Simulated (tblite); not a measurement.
**Run report: C₆H₁₄Si, saddle-point search**

C₆H₁₄Si, computed with GFN2-xTB saddle search (eigenvector following) and harmonic vibrations, gas phase (tblite 0.8.0).

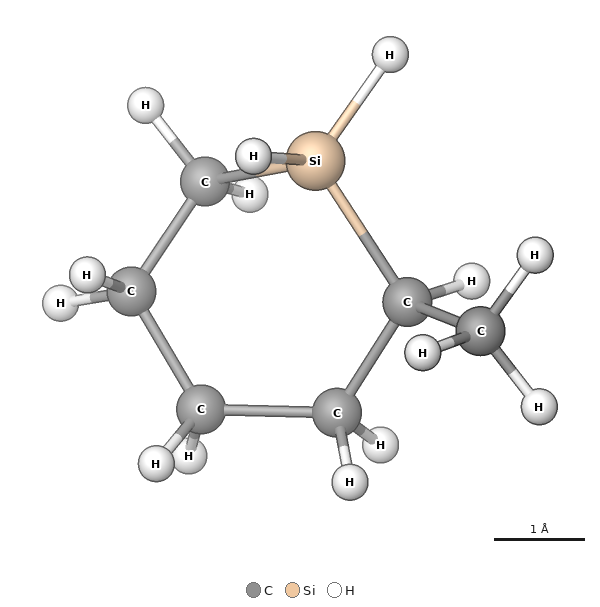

Fig. 1: The input geometry (ball-and-stick view, seen at a tilt).

### Input
```
{"job": {"xc": "GFN2-xTB", "basis": "xTB", "kind": "saddle"}, "charge": 0, "multiplicity": 1}
C      2.462797    -0.340887     0.325628
C      1.149991    -0.033703    -0.392476
C      0.221767    -1.271924    -0.387336
C     -1.260639    -1.207510     0.074293
C     -1.979651     0.131416     0.321699
C     -1.410111     1.333484    -0.423388
Si     0.351661     1.580372     0.218075
H      2.290269    -0.539663     1.380934
H      2.953350    -1.210493    -0.111665
H      3.141984     0.505719     0.247853
H      1.411915     0.157330    -1.440626
H      0.219301    -1.674747    -1.402565
H      0.702296    -2.031019     0.233777
H     -1.347651    -1.780267     1.000671
H     -1.835902    -1.756909    -0.674578
H     -1.958452     0.359941     1.390125
H     -3.031327    -0.005353     0.052346
H     -1.420527     1.147146    -1.497461
H     -2.046167     2.199364    -0.243216
H      0.354889     1.689516     1.682708
H      1.030206     2.748190    -0.354799
```

The first line tells a small driver script what to run in tblite; the rest is the geometry in Å.

Hardware: 1 CPU thread, shared host.

Command:
```bash
OMP_NUM_THREADS=1 python <driver script> task.json out
```

### Output
```
step      E/eV     max force
  0    -590.41454   0.0171
  1    -590.42300   0.0357
  2    -590.43279   0.0662
  3    -590.44368   0.0680
  4    -590.45566   0.0787
  5    -590.46890   0.0538
  6    -590.48227   0.0400
  7    -590.49585   0.0535
  8    -590.50971   0.0705
  9    -590.52388   0.0744
 10    -590.53816   0.0486
 11    -590.55221   0.0344
 12    -590.56586   0.0503
 13    -590.57955   0.0634
 14    -590.59328   0.0613
 15    -590.60708   0.0590
 16    -590.62094   0.0434
 17    -590.63452   0.0626
 18    -590.64837   0.0627
 19    -590.66225   0.0666
 20    -590.67590   0.0637
 21    -590.68811   0.0487
 22    -590.69861   0.1005
 23    -590.69150   0.0291
 24    -590.69668   0.0447
 25    -590.70234   0.0341
 26    -590.70885   0.0267
 27    -590.71401   0.0521
 28    -590.71555   0.0460
 29    -590.71574   0.0311
 30    -590.71579   0.0068
 31    -590.71580   0.0010
lowest wavenumbers (cm-1): -112.8 119.2 168.8 244.5 272.3 326.5
```

### Trajectory as extended XYZ (Å, eV, eV/Å), 12 frames, from step=0 to step=31
```
21
Properties=species:S:1:pos:R:3:forces:R:3 step=0 energy=-590.41454
C     2.4628   -0.3409    0.3256   -0.0010   0.0000   0.0060
C     1.1500   -0.0337   -0.3925    0.0000  -0.0010  -0.0020
C     0.2218   -1.2719   -0.3873    0.0020   0.0000  -0.0020
C    -1.2606   -1.2075    0.0743   -0.0020  -0.0030  -0.0030
C    -1.9797    0.1314    0.3217    0.0070   0.0020   0.0040
C    -1.4101    1.3335   -0.4234   -0.0030  -0.0030   0.0030
Si    0.3517    1.5804    0.2181    0.0000   0.0010  -0.0070
H     2.2903   -0.5397    1.3809   -0.0070   0.0010   0.0060
H     2.9533   -1.2105   -0.1117    0.0000   0.0000   0.0100
H     3.1420    0.5057    0.2479   -0.0030   0.0000   0.0090
H     1.4119    0.1573   -1.4406    0.0060  -0.0030   0.0010
H     0.2193   -1.6747   -1.4026    0.0010   0.0010  -0.0040
H     0.7023   -2.0310    0.2338   -0.0010  -0.0010  -0.0040
H    -1.3477   -1.7803    1.0007   -0.0040  -0.0080  -0.0120
H    -1.8359   -1.7569   -0.6746   -0.0020   0.0090  -0.0110
H    -1.9585    0.3599    1.3901    0.0160  -0.0010   0.0060
H    -3.0313   -0.0054    0.0523   -0.0010   0.0010   0.0170
H    -1.4205    1.1471   -1.4975   -0.0070  -0.0020  -0.0010
H    -2.0462    2.1994   -0.2432   -0.0020  -0.0010   0.0030
H     0.3549    1.6895    1.6827    0.0040   0.0080  -0.0070
H     1.0302    2.7482   -0.3548   -0.0040   0.0000  -0.0120
21
Properties=species:S:1:pos:R:3:forces:R:3 step=2 energy=-590.43279
C     2.4303   -0.3462    0.3962   -0.0240  -0.0010   0.0100
C     1.1612   -0.0367   -0.3991    0.0270  -0.0030  -0.0050
C     0.2196   -1.2655   -0.4400    0.0110  -0.0030  -0.0100
C    -1.2539   -1.2117    0.0492   -0.0290   0.0000   0.0070
C    -1.9457    0.1240    0.3716   -0.0110  -0.0130   0.0210
C    -1.4277    1.3235   -0.4153   -0.0020  -0.0100   0.0100
Si    0.3556    1.5972    0.1526   -0.0040   0.0040  -0.0080
H     2.1978   -0.5390    1.4417   -0.0070   0.0050  -0.0210
H     2.9418   -1.2196   -0.0092   -0.0120   0.0070   0.0190
H     3.1169    0.4973    0.3520   -0.0120  -0.0050   0.0130
H     1.4866    0.1373   -1.4330    0.0030  -0.0100   0.0300
H     0.1929   -1.6134   -1.4753    0.0000   0.0130   0.0050
H     0.7041   -2.0619    0.1301   -0.0030   0.0070  -0.0200
H    -1.3369   -1.8300    0.9474   -0.0010   0.0100  -0.0310
H    -1.8481   -1.7130   -0.7200    0.0080   0.0230   0.0190
H    -1.8367    0.3437    1.4385    0.0110  -0.0150  -0.0550
H    -3.0181   -0.0086    0.1868    0.0600   0.0020   0.0280
H    -1.4851    1.1227   -1.4858   -0.0080  -0.0030   0.0230
H    -2.0630    2.1862   -0.2176    0.0020  -0.0030   0.0030
H     0.3972    1.7671    1.6125    0.0050   0.0090  -0.0270
H     1.0112    2.7466   -0.4832   -0.0110  -0.0140  -0.0100
21
Properties=species:S:1:pos:R:3:forces:R:3 step=5 energy=-590.46890
C     2.3784   -0.3432    0.4837   -0.0220  -0.0030   0.0090
C     1.1718   -0.0443   -0.4086    0.0250   0.0010  -0.0040
C     0.2261   -1.2687   -0.4839   -0.0010   0.0010  -0.0050
C    -1.2552   -1.2139   -0.0196   -0.0340  -0.0110   0.0020
C    -1.8857    0.1057    0.4412   -0.0020  -0.0210   0.0130
C    -1.4541    1.3171   -0.3789    0.0070   0.0020   0.0050
Si    0.3620    1.6182    0.0539   -0.0080   0.0130  -0.0070
H     2.0691   -0.5165    1.5126   -0.0070   0.0070  -0.0200
H     2.9131   -1.2262    0.1321   -0.0130   0.0090   0.0200
H     3.0715    0.4960    0.4747   -0.0110  -0.0030   0.0110
H     1.5730    0.0946   -1.4204    0.0030  -0.0080   0.0270
H     0.2111   -1.5965   -1.5255    0.0030  -0.0010  -0.0010
H     0.7030   -2.0761    0.0760   -0.0010   0.0010  -0.0020
H    -1.3830   -1.9260    0.8014   -0.0050   0.0140  -0.0510
H    -1.8604   -1.5917   -0.8497    0.0220   0.0410   0.0270
H    -1.6442    0.2876    1.4928    0.0200  -0.0130  -0.0410
H    -2.9726   -0.0185    0.3838    0.0330  -0.0040   0.0260
H    -1.5945    1.1158   -1.4417   -0.0090   0.0010   0.0310
H    -2.0822    2.1723   -0.1303    0.0100  -0.0110   0.0040
H     0.4780    1.8875    1.4960    0.0050   0.0080  -0.0380
H     0.9748    2.7269   -0.6895   -0.0170  -0.0240  -0.0060
21
Properties=species:S:1:pos:R:3:forces:R:3 step=8 energy=-590.50971
C     2.3132   -0.3412    0.5738   -0.0190  -0.0040   0.0090
C     1.1832   -0.0516   -0.4172    0.0190   0.0060   0.0010
C     0.2325   -1.2679   -0.5380   -0.0080   0.0050  -0.0040
C    -1.2485   -1.2123   -0.0774   -0.0480  -0.0130   0.0030
C    -1.8195    0.0833    0.5021   -0.0020  -0.0300   0.0140
C    -1.4734    1.3096   -0.3372    0.0060   0.0030   0.0080
Si    0.3665    1.6340   -0.0461   -0.0090   0.0130  -0.0080
H     1.9233   -0.4923    1.5782   -0.0110   0.0060  -0.0120
H     2.8654   -1.2349    0.2817   -0.0140   0.0090   0.0210
H     3.0129    0.4919    0.6026   -0.0090  -0.0010   0.0130
H     1.6650    0.0536   -1.3967    0.0060  -0.0050   0.0200
H     0.2175   -1.5603   -1.5895    0.0020  -0.0030  -0.0170
H     0.7051   -2.0950   -0.0043    0.0040  -0.0110   0.0020
H    -1.4064   -1.9962    0.6708    0.0000   0.0370  -0.0600
H    -1.8682   -1.4793   -0.9404    0.0340   0.0340   0.0480
H    -1.4589    0.2309    1.5249    0.0070  -0.0150  -0.0500
H    -2.9068   -0.0396    0.5617    0.0460  -0.0040   0.0180
H    -1.6982    1.1137   -1.3865   -0.0080   0.0040   0.0380
H    -2.0879    2.1567   -0.0330    0.0140  -0.0140   0.0070
H     0.5586    2.0030    1.3661    0.0070   0.0080  -0.0410
H     0.9248    2.6939   -0.8957   -0.0180  -0.0250  -0.0080
21
Properties=species:S:1:pos:R:3:forces:R:3 step=11 energy=-590.55221
C     2.2459   -0.3325    0.6530   -0.0170  -0.0010   0.0070
C     1.1930   -0.0608   -0.4252    0.0130  -0.0010   0.0000
C     0.2439   -1.2744   -0.5771    0.0040   0.0000  -0.0050
C    -1.2429   -1.2047   -0.1444   -0.0130  -0.0010  -0.0050
C    -1.7559    0.0539    0.5500    0.0050  -0.0100   0.0070
C    -1.4865    1.3081   -0.2759    0.0030   0.0030   0.0060
Si    0.3696    1.6421   -0.1439   -0.0020   0.0080  -0.0090
H     1.7831   -0.4563    1.6296   -0.0110   0.0060  -0.0080
H     2.8089   -1.2377    0.4235   -0.0130   0.0050   0.0180
H     2.9503    0.4949    0.7121   -0.0100  -0.0010   0.0120
H     1.7453    0.0117   -1.3692    0.0030  -0.0060   0.0160
H     0.2471   -1.5618   -1.6306    0.0040   0.0010  -0.0020
H     0.7038   -2.1057   -0.0375   -0.0010   0.0010  -0.0050
H    -1.4469   -2.0519    0.5165   -0.0030   0.0060  -0.0270
H    -1.8601   -1.3502   -1.0359    0.0100   0.0170   0.0050
H    -1.2986    0.1573    1.5376    0.0090  -0.0100  -0.0160
H    -2.8325   -0.0733    0.7049    0.0220  -0.0050   0.0120
H    -1.8045    1.1416   -1.3057   -0.0090   0.0060   0.0250
H    -2.0721    2.1446    0.1043    0.0090  -0.0080   0.0140
H     0.6534    2.1168    1.2203    0.0090   0.0090  -0.0320
H     0.8556    2.6383   -1.1066   -0.0150  -0.0190  -0.0140
21
Properties=species:S:1:pos:R:3:forces:R:3 step=14 energy=-590.59328
C     2.1806   -0.3186    0.7214   -0.0160  -0.0030   0.0050
C     1.2020   -0.0705   -0.4312    0.0150   0.0020   0.0050
C     0.2593   -1.2850   -0.6035   -0.0070  -0.0090  -0.0030
C    -1.2366   -1.1929   -0.2171   -0.0250  -0.0140  -0.0050
C    -1.7005    0.0191    0.5853    0.0050  -0.0190  -0.0050
C    -1.4923    1.3113   -0.1991    0.0020   0.0170  -0.0040
Si    0.3708    1.6435   -0.2368   -0.0100   0.0250  -0.0040
H     1.6539   -0.4121    1.6688   -0.0060   0.0060  -0.0120
H     2.7480   -1.2347    0.5540   -0.0150   0.0100   0.0160
H     2.8882    0.5039    0.8043   -0.0080   0.0010   0.0090
H     1.8142   -0.0276   -1.3391    0.0010  -0.0030   0.0170
H     0.2933   -1.5883   -1.6523    0.0030  -0.0010   0.0050
H     0.6988   -2.1093   -0.0363   -0.0060   0.0040  -0.0040
H    -1.4955   -2.0930    0.3499    0.0030   0.0380  -0.0480
H    -1.8352   -1.2175   -1.1338    0.0330   0.0200   0.0370
H    -1.1711    0.0716    1.5403    0.0020  -0.0090  -0.0240
H    -2.7633   -0.1172    0.8101    0.0160  -0.0070   0.0070
H    -1.9075    1.1953   -1.2023    0.0030   0.0110   0.0580
H    -2.0332    2.1333    0.2715    0.0300  -0.0340   0.0000
H     0.7576    2.2274    1.0595    0.0020   0.0000  -0.0550
H     0.7687    2.5612   -1.3136   -0.0230  -0.0360   0.0060
21
Properties=species:S:1:pos:R:3:forces:R:3 step=16 energy=-590.62094
C     2.1321   -0.3104    0.7699   -0.0150   0.0000   0.0040
C     1.2097   -0.0760   -0.4308    0.0110   0.0000   0.0030
C     0.2696   -1.2875   -0.6276    0.0040  -0.0010  -0.0030
C    -1.2275   -1.1842   -0.2568   -0.0070   0.0010  -0.0070
C    -1.6660   -0.0048    0.6048    0.0060  -0.0080  -0.0010
C    -1.4878    1.3118   -0.1452    0.0020   0.0100   0.0030
Si    0.3707    1.6410   -0.2990   -0.0010   0.0150  -0.0070
H     1.5629   -0.3845    1.6940   -0.0080   0.0060  -0.0070
H     2.6989   -1.2333    0.6439   -0.0130   0.0050   0.0150
H     2.8423    0.5078    0.8711   -0.0100   0.0000   0.0100
H     1.8640   -0.0494   -1.3094    0.0010  -0.0040   0.0150
H     0.3137   -1.5826   -1.6782    0.0050   0.0000  -0.0010
H     0.6984   -2.1178   -0.0609   -0.0010   0.0010  -0.0020
H    -1.5126   -2.1075    0.2551   -0.0030   0.0070  -0.0220
H    -1.8152   -1.1423   -1.1782    0.0090   0.0140   0.0020
H    -1.1026    0.0171    1.5405    0.0070  -0.0090  -0.0080
H    -2.7201   -0.1492    0.8620    0.0100  -0.0060   0.0060
H    -1.9670    1.2340   -1.1226   -0.0010   0.0090   0.0350
H    -1.9898    2.1214    0.3849    0.0180  -0.0150   0.0110
H     0.8278    2.3047    0.9334    0.0050   0.0030  -0.0430
H     0.6985    2.4917   -1.4509   -0.0180  -0.0270  -0.0040
21
Properties=species:S:1:pos:R:3:forces:R:3 step=19 energy=-590.66225
C     2.0607   -0.2935    0.8353   -0.0160  -0.0020   0.0020
C     1.2201   -0.0833   -0.4287    0.0140   0.0040   0.0070
C     0.2868   -1.2923   -0.6569    0.0000  -0.0020  -0.0020
C    -1.2139   -1.1680   -0.3190   -0.0150  -0.0030  -0.0060
C    -1.6196   -0.0419    0.6272    0.0050  -0.0080  -0.0110
C    -1.4731    1.3139   -0.0574   -0.0030   0.0230  -0.0060
Si    0.3684    1.6322   -0.3877   -0.0060   0.0340  -0.0030
H     1.4344   -0.3393    1.7236   -0.0040   0.0050  -0.0110
H     2.6245   -1.2247    0.7691   -0.0150   0.0100   0.0130
H     2.7719    0.5202    0.9611   -0.0100   0.0010   0.0090
H     1.9303   -0.0781   -1.2632   -0.0020  -0.0020   0.0180
H     0.3529   -1.5846   -1.7073    0.0050   0.0000   0.0000
H     0.6959   -2.1264   -0.0809   -0.0020   0.0010  -0.0030
H    -1.5420   -2.1197    0.1095    0.0030   0.0260  -0.0300
H    -1.7778   -1.0287   -1.2465    0.0210   0.0110   0.0210
H    -1.0184   -0.0717    1.5383    0.0010  -0.0090  -0.0140
H    -2.6627   -0.1990    0.9193    0.0060  -0.0060   0.0030
H    -2.0450    1.3031   -0.9884    0.0160   0.0110   0.0630
H    -1.9061    2.1002    0.5634    0.0340  -0.0400  -0.0090
H     0.9284    2.4115    0.7308   -0.0080  -0.0120  -0.0650
H     0.5842    2.3702   -1.6416   -0.0230  -0.0430   0.0240
21
Properties=species:S:1:pos:R:3:forces:R:3 step=22 energy=-590.69861
C     1.9550   -0.2944    0.9205   -0.0250   0.0020  -0.0110
C     1.2354   -0.0811   -0.4156    0.0270  -0.0240   0.0090
C     0.3037   -1.2662   -0.7368    0.0230  -0.0480  -0.0250
C    -1.1839   -1.1688   -0.3289    0.0180  -0.0160  -0.0260
C    -1.5615   -0.0636    0.6530    0.0040  -0.0010  -0.0050
C    -1.4368    1.3120    0.0046    0.0050   0.0160  -0.0020
Si    0.3739    1.6257   -0.4785    0.0070   0.0250  -0.0080
H     1.2565   -0.3231    1.7541    0.0140   0.0060  -0.0280
H     2.5061   -1.2356    0.9104   -0.0200   0.0090   0.0080
H     2.6674    0.5087    1.1008   -0.0240  -0.0080   0.0060
H     2.0200   -0.0911   -1.1824   -0.0230  -0.0030   0.0340
H     0.3353   -1.4425   -1.8173   -0.0010   0.0240   0.0940
H     0.7355   -2.1573   -0.2655   -0.0390   0.0760  -0.0530
H    -1.4872   -2.1289    0.0973    0.0090   0.0110  -0.0170
H    -1.7882   -1.0179   -1.2284    0.0190  -0.0010   0.0160
H    -0.9383   -0.1160    1.5469   -0.0010  -0.0060  -0.0030
H    -2.5965   -0.2283    0.9695    0.0070  -0.0040   0.0020
H    -2.0837    1.3453   -0.8745    0.0090   0.0070   0.0320
H    -1.8040    2.0793    0.6871    0.0180  -0.0130   0.0020
H     1.0129    2.5195    0.5018   -0.0120  -0.0160  -0.0530
H     0.4784    2.2244   -1.8180   -0.0150  -0.0360   0.0280
21
Properties=species:S:1:pos:R:3:forces:R:3 step=25 energy=-590.70234
C     1.9387   -0.3016    0.9316   -0.0110   0.0010   0.0010
C     1.2380   -0.0788   -0.4110    0.0080  -0.0070   0.0040
C     0.3043   -1.2537   -0.7545    0.0070  -0.0140  -0.0100
C    -1.1758   -1.1746   -0.3167    0.0070  -0.0060  -0.0090
C    -1.5542   -0.0614    0.6560    0.0030  -0.0020   0.0000
C    -1.4314    1.3117    0.0020    0.0030   0.0050   0.0030
Si    0.3774    1.6268   -0.4857    0.0030   0.0080  -0.0080
H     1.2315   -0.3295    1.7566   -0.0040   0.0040  -0.0060
H     2.4838   -1.2459    0.9241   -0.0110   0.0020   0.0090
H     2.6528    0.4969    1.1234   -0.0120  -0.0030   0.0080
H     2.0315   -0.0896   -1.1673   -0.0020  -0.0020   0.0130
H     0.3187   -1.3899   -1.8391   -0.0010   0.0140   0.0260
H     0.7458   -2.1580   -0.3238   -0.0100   0.0220  -0.0240
H    -1.4559   -2.1318    0.1303    0.0060   0.0040  -0.0080
H    -1.7994   -1.0478   -1.2061    0.0060   0.0000   0.0050
H    -0.9325   -0.1074    1.5510    0.0020  -0.0050   0.0000
H    -2.5890   -0.2263    0.9730    0.0040  -0.0030   0.0020
H    -2.0800    1.3417   -0.8753    0.0000   0.0060   0.0150
H    -1.7978    2.0801    0.6830    0.0110  -0.0050   0.0080
H     1.0184    2.5314    0.4803    0.0000   0.0000  -0.0290
H     0.4751    2.2076   -1.8318   -0.0100  -0.0200   0.0010
21
Properties=species:S:1:pos:R:3:forces:R:3 step=28 energy=-590.71555
C     1.8626   -0.3061    0.9917   -0.0020  -0.0050  -0.0050
C     1.2523   -0.0740   -0.3916    0.0080  -0.0100   0.0020
C     0.3192   -1.2199   -0.8127    0.0090  -0.0230  -0.0130
C    -1.1460   -1.1805   -0.3198    0.0060  -0.0090  -0.0100
C    -1.5229   -0.0774    0.6666   -0.0020   0.0040  -0.0020
C    -1.3979    1.3140    0.0516   -0.0070   0.0160  -0.0070
Si    0.3817    1.6173   -0.5490    0.0040   0.0260  -0.0020
H     1.1113   -0.3087    1.7765    0.0120   0.0020  -0.0110
H     2.3808   -1.2653    1.0229   -0.0070   0.0100  -0.0040
H     2.5846    0.4757    1.2198   -0.0030  -0.0030   0.0000
H     2.0925   -0.0941   -1.0962   -0.0110   0.0000   0.0090
H     0.3035   -1.2452   -1.9062    0.0000   0.0010   0.0460
H     0.7751   -2.1606   -0.4862   -0.0180   0.0360  -0.0150
H    -1.3860   -2.1419    0.1415    0.0030   0.0080  -0.0060
H    -1.8038   -1.0739   -1.1869    0.0080  -0.0030   0.0060
H    -0.9083   -0.1438    1.5645   -0.0040   0.0000  -0.0030
H    -2.5590   -0.2468    0.9774    0.0000   0.0010  -0.0010
H    -2.1003    1.3946   -0.7806    0.0150   0.0010   0.0210
H    -1.7018    2.0628    0.7848    0.0090  -0.0170  -0.0180
H     1.0716    2.6134    0.2840   -0.0170  -0.0200  -0.0230
H     0.3909    2.0607   -1.9521   -0.0020  -0.0140   0.0360
21
Properties=species:S:1:pos:R:3:forces:R:3 step=31 energy=-590.71580
C     1.8634   -0.3079    0.9923    0.0000   0.0000   0.0000
C     1.2530   -0.0734   -0.3897    0.0000   0.0000   0.0000
C     0.3191   -1.2171   -0.8136    0.0000   0.0000   0.0000
C    -1.1448   -1.1818   -0.3178    0.0000   0.0000   0.0000
C    -1.5247   -0.0767    0.6654    0.0000   0.0000   0.0000
C    -1.3977    1.3145    0.0507    0.0000   0.0000   0.0000
Si    0.3820    1.6173   -0.5477    0.0000   0.0000   0.0000
H     1.1131   -0.3081    1.7775    0.0000   0.0000   0.0000
H     2.3780   -1.2686    1.0222    0.0000   0.0000   0.0000
H     2.5882    0.4712    1.2204    0.0000   0.0000   0.0000
H     2.0926   -0.0930   -1.0943    0.0000   0.0000   0.0000
H     0.3009   -1.2357   -1.9057    0.0000   0.0000   0.0010
H     0.7756   -2.1585   -0.4943    0.0000   0.0010   0.0000
H    -1.3799   -2.1420    0.1478    0.0000   0.0000   0.0000
H    -1.8041   -1.0819   -1.1841    0.0000   0.0000   0.0000
H    -0.9130   -0.1424    1.5653    0.0000   0.0000   0.0000
H    -2.5618   -0.2458    0.9731    0.0000   0.0000   0.0000
H    -2.0989    1.3968   -0.7813    0.0000   0.0000   0.0000
H    -1.7010    2.0625    0.7838    0.0000   0.0000   0.0000
H     1.0697    2.6160    0.2804    0.0000   0.0000   0.0000
H     0.3904    2.0546   -1.9506    0.0000   0.0000   0.0000
```

### Key numbers

- outcome: converged
- total energy: −590.7158 eV
- point group: C1
- wall time: 5.7 s
- peak memory: 0.2 GiB

Hardware used: one thread of AMD EPYC 9R45. The machine was shared with other jobs.
